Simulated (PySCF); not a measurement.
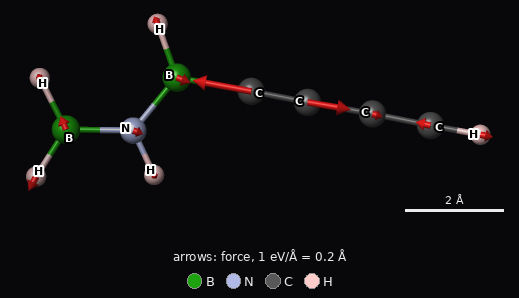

Starting geometry of C$_{4}$H$_{5}$B$_{2}$N with the computed forces as red arrows. The picture is a ball-and-stick view, seen face on.

The start comes from GFN2-xTB. Its atoms were then displaced at random by about 0.01 Å.

All numbers below come from PBE0-D3(BJ)/def2-SVP geometry optimisation, gas phase in PySCF 2.14.0, density-fitted response routines. 

**Is this structure relaxed? If not, where do the atoms go?**

It isn't relaxed: the largest force vector, on a C atom, is 6.16 eV/Å. The final displacements have little in common with the starting forces (cosine between the two patterns 0.26). The energy falls by 26.2 kJ/mol in 6 geometry steps. The largest moves after the best rigid fit, 0.11 Å, are those of H atoms. Largest moves by element: H 0.11 Å, C 0.07 Å, B 0.07 Å, N 0.05 Å. Some distances before and after: B–H 1.148 → 1.209 Å, C–C 1.180 → 1.227 Å, B–C 1.561 → 1.524 Å, B–N 1.383 → 1.419 Å. Among the angles between lasting bonds that change: B–N–B 128.6° → 126.0°, N–B–H 121.6° → 119.2°, N–B–H 121.2° → 119.0°. The run took 25 s on 1 thread of Intel(R) Xeon(R) 6975P-C, on a shared host.
